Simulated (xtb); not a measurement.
**Run report: Al2NH3F2, calculation of the molecule and its ions**

System: Al2NH3F2, SMILES [F][Al]([F])[NH][AlH2].
Method: GFN1-xTB, ALPB solvent benzaldehyde (xtb 6.7.1).

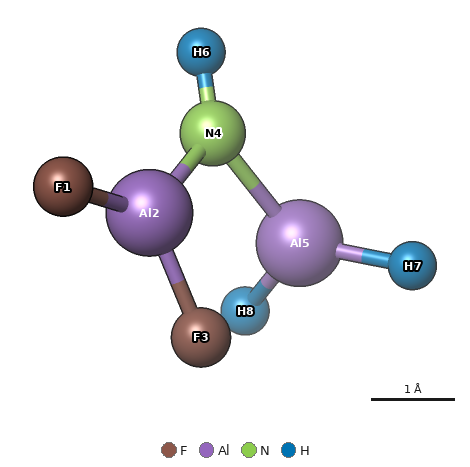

The input geometry (ball-and-stick view, seen at a tilt; atoms are numbered from 1 in the order of the input). Sticks mark near contacts.

### Input (mol.coord)
```
$coord
     -3.962262464822     -2.363104408571      3.442907144265  f
     -1.706611663150     -1.294280981661      1.541209604639  al
      0.866809814461     -2.976985719608      0.965319347612  f
     -1.180833163495      1.541767073846     -0.164685852309  n
      2.001136818029      0.782875738910     -1.427245891242  al
     -2.354776385539      3.047627461598     -0.306653417148  h
      4.318341668759      1.380340999102      0.096680278262  h
      2.052913424118     -0.573021652770     -4.111445004004  h
$end
```

### File detailed.inp
```
$chrg 0
$spin 0
$end
```

Hardware: 1 thread of Arm Neoverse V1, 24 GiB of memory available, shared host.

Command:
```bash
xtb mol.coord --norestart --pop -I detailed.inp --vipea --alpb benzaldehyde -P 1 > run.log 2> xtb.err
```

### The program's output
```
* xtb version 6.7.1
   ID    Z sym.   atoms
    1    9 f      1, 3
    2   13 al     2, 5
    3    7 n      4
    4    1 h      6-8

           -------------------------------------------------
          |                Calculation Setup                |
           -------------------------------------------------

          program call               : xtb mol.coord --norestart --pop -I detailed.inp --vipea --alpb benzaldehyde -P 1
          coordinate file            : mol.coord
          omp threads                :                     1

molecular fragmentation (1/2 indicates fragments):
11111112
# atoms in fragment 1/2:     7     1
 fragment masses (1/2) :      107.98        1.01
CMA distance (Bohr)    :   5.574
constraining FC (au)   :  0.0500

           -------------------------------------------------
          |                 G F N 1 - x T B                 |
           -------------------------------------------------

      * Hamiltonian:
        H0-scaling (s, p, d)           1.850000    2.250000    2.000000
        zeta-weighting                 0.000000
      * Dispersion:
        s8                             2.400000
        a1                             0.630000
        a2                             5.000000
        s9                             0.000000
      * Repulsion:
        kExp                           1.500000
        rExp                           1.000000
      * Coulomb:
        alpha                          2.000000
        third order                    atomic
        anisotropic                    false
      * Halogen bond correction:
        rad-scale                      1.300000
        damping                        0.440000

      * Solvation model:               ALPB
        Solvent                        benzaldehyde
        Parameter file                 internal GFN1-xTB/ALPB
        Dielectric constant                1.8220E+01
        Reference state                gsolv [1 M gas/solution]
        Free energy shift                  6.6479E-03 Eh       4.1716E+00 kcal/mol
        Temperature                        2.9815E+02 K
        Density                            1.0400E+00 kg/L
        Solvent mass                       1.0612E+02 g/mol
        Interaction kernel             P16
        Born radius scaling (c1)           1.8347E+00
        Born radii integrator          GBOBC
        Born offset                        0.0000E+00 a0       0.0000E+00 AA
        H-bond correction              true
        Ion screening                  false
        Surface tension                    1.0000E-05 Eh       1.5569E+01 dyn/cm
        Grid points                               230 per atom

          ...................................................
          :                      SETUP                      :
          :.................................................:
          :  # basis functions                  38          :
          :  # atomic orbitals                  36          :
          :  # shells                           18          :
          :  # electrons                        28          :
          :  # halogen bonds                     0          :
          :  max. iterations                   250          :
          :  Hamiltonian                  GFN1-xTB          :
          :  restarted?                      false          :
          :  GBSA solvation                   true          :
          :  PC potential                    false          :
          :  electronic temp.          300.0000000     K    :
          :  accuracy                    1.0000000          :
          :  -> integral cutoff          0.2500000E+02      :
          :  -> integral neglect         0.1000000E-07      :
          :  -> SCF convergence          0.1000000E-05 Eh   :
          :  -> wf. convergence          0.2000000E-04 e    :
          :  Broyden damping             0.4000000          :
          :  net charge                          0          :
          :  unpaired electrons                  0          :
          ...................................................

 iter      E             dE          RMSdq      gap      omega  full diag
   1    -17.8637422 -0.178637E+02  0.606E+00    2.79       0.0  T
   2    -17.8797563 -0.160141E-01  0.357E+00    2.97       1.0  T
   3    -17.8788225  0.933804E-03  0.562E-01    2.70       1.0  T
   4    -17.8805420 -0.171947E-02  0.335E-01    2.92       1.0  T
   5    -17.8809081 -0.366114E-03  0.531E-02    2.84       1.0  T
   6    -17.8809488 -0.406615E-04  0.142E-02    2.86       2.5  T
   7    -17.8809503 -0.149843E-05  0.124E-03    2.86      28.5  T
   8    -17.8809503 -0.612577E-08  0.330E-04    2.86     107.1  T
   9    -17.8809503 -0.769855E-09  0.753E-05    2.86     469.8  T
  10    -17.8809503 -0.327880E-10  0.198E-05    2.86    1787.4  T

   *** convergence criteria satisfied after 10 iterations ***

         #    Occupation            Energy/Eh            Energy/eV
      -------------------------------------------------------------
         1        2.0000           -0.8238375             -22.4178
       ...           ...                  ...                  ...
         8        2.0000           -0.5134012             -13.9704
         9        2.0000           -0.5123830             -13.9427
        10        2.0000           -0.5070095             -13.7964
        11        2.0000           -0.4842773             -13.1779
        12        2.0000           -0.4569294             -12.4337
        13        2.0000           -0.4373972             -11.9022
        14        2.0000           -0.3973953             -10.8137 (HOMO)
        15                         -0.2923017              -7.9539 (LUMO)
        16                         -0.1938007              -5.2736
        17                         -0.1157966              -3.1510
        18                         -0.1078387              -2.9344
        19                         -0.0865658              -2.3556
       ...                                ...                  ...
        36                          1.2870176              35.0215
      -------------------------------------------------------------
                  HL-Gap            0.1050937 Eh            2.8597 eV
             Fermi-level           -0.3448485 Eh           -9.3838 eV

 SCC (total)                   0 d,  0 h,  0 min,  0.007 sec
 SCC setup                      ...        0 min,  0.000 sec (  2.585%)
 Dispersion                     ...        0 min,  0.000 sec (  0.286%)
 classical contributions        ...        0 min,  0.000 sec (  0.099%)
 integral evaluation            ...        0 min,  0.002 sec ( 23.130%)
 iterations                     ...        0 min,  0.003 sec ( 35.697%)
 molecular gradient             ...        0 min,  0.003 sec ( 36.811%)
 printout                       ...        0 min,  0.000 sec (  1.208%)

         :::::::::::::::::::::::::::::::::::::::::::::::::::::
         ::                     SUMMARY                     ::
         :::::::::::::::::::::::::::::::::::::::::::::::::::::
         :: total energy             -17.821196573769 Eh    ::
         :: w/o Gsasa/hb/shift       -17.815076884389 Eh    ::
         :: gradient norm              0.034825024161 Eh/a0 ::
         :: HOMO-LUMO gap              2.859744790281 eV    ::
         ::.................................................::
         :: SCC energy               -17.880950289053 Eh    ::
         :: -> electrostatic           0.074679784807 Eh    ::
         :: -> Gsolv                  -0.009151549008 Eh    ::
         ::    -> Gelec               -0.003031859629 Eh    ::
         ::    -> Gsasa               -0.011685236215 Eh    ::
         ::    -> Ghb                 -0.001082398863 Eh    ::
         ::    -> Gshift               0.006647945698 Eh    ::
         :: repulsion energy           0.061897185153 Eh    ::
         :: dispersion energy         -0.002143469869 Eh    ::
         :: halogen bond corr.         0.000000000000 Eh    ::
         :: add. restraining           0.000000000000 Eh    ::
         :: total charge              -0.000000000000 e     ::
         :::::::::::::::::::::::::::::::::::::::::::::::::::::

           -------------------------------------------------
          |        vertical delta SCC IP calculation        |
           -------------------------------------------------

 iter      E             dE          RMSdq      gap      omega  full diag
   1    -17.3612328 -0.173612E+02  0.274E+00    2.86       0.0  T
   2    -17.3334709  0.277619E-01  0.318E+00    3.54       1.0  T
   3    -17.4212408 -0.877698E-01  0.728E-01    3.48       1.0  T
   4    -17.4210184  0.222368E-03  0.475E-01    3.42       1.0  T
   5    -17.4227469 -0.172855E-02  0.122E-01    3.49       1.0  T
   6    -17.4228671 -0.120211E-03  0.341E-02    3.47       1.0  T
   7    -17.4228687 -0.152271E-05  0.692E-03    3.47       5.1  T
   8    -17.4228689 -0.205541E-06  0.235E-03    3.47      15.1  T
   9    -17.4228689 -0.408437E-07  0.586E-04    3.47      60.3  T
  10    -17.4228689 -0.538652E-09  0.150E-04    3.47     235.8  T
  11    -17.4228689 -0.769305E-10  0.500E-06    3.47    7076.1  T
     SCC iter.                  ...        0 min,  0.002 sec
     gradient                   ...        0 min,  0.003 sec
------------------------------------------------------------------------
empirical IP shift (eV):    4.8455
delta SCC IP (eV):    7.6195
------------------------------------------------------------------------
           -------------------------------------------------
          |        vertical delta SCC EA calculation        |
           -------------------------------------------------

 iter      E             dE          RMSdq      gap      omega  full diag
   1    -18.0599329 -0.180599E+02  0.336E+00    2.73       0.0  T
   2    -18.1152277 -0.552948E-01  0.176E+00    1.76       1.0  T
   3    -18.1182791 -0.305139E-02  0.107E+00    1.93       1.0  T
   4    -18.1185006 -0.221469E-03  0.350E-01    1.80       1.0  T
   5    -18.1189628 -0.462165E-03  0.638E-02    1.84       1.0  T
   6    -18.1189714 -0.861193E-05  0.312E-02    1.86       1.1  T
   7    -18.1189734 -0.203080E-05  0.535E-03    1.86       6.6  T
   8    -18.1189735 -0.597937E-07  0.147E-03    1.86      24.1  T
   9    -18.1189735 -0.552184E-09  0.521E-04    1.86      67.9  T
  10    -18.1189735 -0.155593E-08  0.144E-04    1.86     245.4  T
  11    -18.1189735 -0.108507E-09  0.465E-06    1.86    7597.3  T
     SCC iter.                  ...        0 min,  0.002 sec
     gradient                   ...        0 min,  0.003 sec
------------------------------------------------------------------------
empirical EA shift (eV):    4.8455
delta SCC EA (eV):    1.6314
------------------------------------------------------------------------
           -------------------------------------------------
          |                Property Printout                |
           -------------------------------------------------

    * Orbital Energies and Occupations

         #    Occupation            Energy/Eh            Energy/eV
      -------------------------------------------------------------
         1        2.0000           -0.7200910             -19.5947
       ...           ...                  ...                  ...
         3        2.0000           -0.6200219             -16.8717
         4        2.0000           -0.4619309             -12.5698
         5        2.0000           -0.4452720             -12.1165
         6        2.0000           -0.4260189             -11.5926
         7        2.0000           -0.4250271             -11.5656
         8        2.0000           -0.4209766             -11.4554
         9        2.0000           -0.4146960             -11.2845
        10        2.0000           -0.4097686             -11.1504
        11        2.0000           -0.3909519             -10.6383
        12        2.0000           -0.3891148             -10.5884
        13        2.0000           -0.3384899              -9.2108
        14        2.0000           -0.2953210              -8.0361
        15        1.0000           -0.1868129              -5.0834 (HOMO)
        16                         -0.1185705              -3.2265 (LUMO)
        17                         -0.0353462              -0.9618
        18                         -0.0167528              -0.4559
        19                         -0.0105727              -0.2877
        20                         -0.0002096              -0.0057
        21                          0.0128532               0.3498
        22                          0.0143875               0.3915
        23                          0.0192703               0.5244
        24                          0.1250004               3.4014
        25                          0.1271080               3.4588
        26                          0.1787207               4.8632
       ...                                ...                  ...
        36                          1.3676909              37.2168
      -------------------------------------------------------------
                  HL-Gap            0.0682424 Eh            1.8570 eV
             Fermi-level           -0.1968793 Eh           -5.3574 eV

  Mulliken/CM5 charges         n(s)   n(p)   n(d)
     1     -0.47648 -0.46100   1.802  5.674  0.000
     2      0.35651  0.37135   1.302  0.910  0.432
     3     -0.40254 -0.38440   1.782  5.621  0.000
     4     -0.60259 -0.88714   1.483  4.120  0.000
     5      0.32528  0.19892   1.197  1.134  0.344
     6      0.15708  0.35171   0.843  0.000  0.000
     7     -0.16416 -0.07112   1.164  0.000  0.000
     8     -0.19309 -0.11830   1.193  0.000  0.000

Wiberg/Mayer (AO) data.
largest (>0.10) Wiberg bond orders for each atom

 ---------------------------------------------------------------------------
     #   Z sym  total        # sym  WBO       # sym  WBO       # sym  WBO
 ---------------------------------------------------------------------------
     1   9      0.947 --     2      0.870
     2  13      2.860 --     4      0.937     1      0.870     3      0.758
                             5      0.242
     3   9      1.080 --     2      0.758     5      0.255
     4   7      3.114 --     5      1.061     2      0.937     6      0.925
     5  13      3.271 --     4      1.061     7      0.848     8      0.835
                             3      0.255     2      0.242
     6   1      0.980 --     4      0.925
     7   1      0.983 --     5      0.848
     8   1      0.971 --     5      0.835
 ---------------------------------------------------------------------------

Topologies differ in total number of bonds
Writing topology from bond orders to xtbtopo.mol

 dipole moment from electron density (au)
     X       Y       Z
   0.9834   2.0571  -1.3318  total (Debye):    6.712

           -------------------------------------------------
          | TOTAL ENERGY              -18.059219746256 Eh   |
          | GRADIENT NORM               0.136062100692 Eh/α |
          | HOMO-LUMO GAP               1.856971378112 eV   |
           -------------------------------------------------

------------------------------------------------------------------------
------------------------------------------------------------------------
 total:
 *  cpu-time:     0 d,  0 h,  0 min,  0.027 sec
 * ratio c/w:     1.000 speedup
 SCF:
 *  cpu-time:     0 d,  0 h,  0 min,  0.021 sec
 * ratio c/w:     1.000 speedup
```

### Standard error
```
normal termination of xtb
```

### Key numbers

- outcome: converged
- electrons treated: 28
- total energy: −17.821197 hartree
- dispersion energy: −0.002143 hartree
- solvation energy: −0.009152 hartree
- basis functions: 38
- peak memory: 0.071 GiB
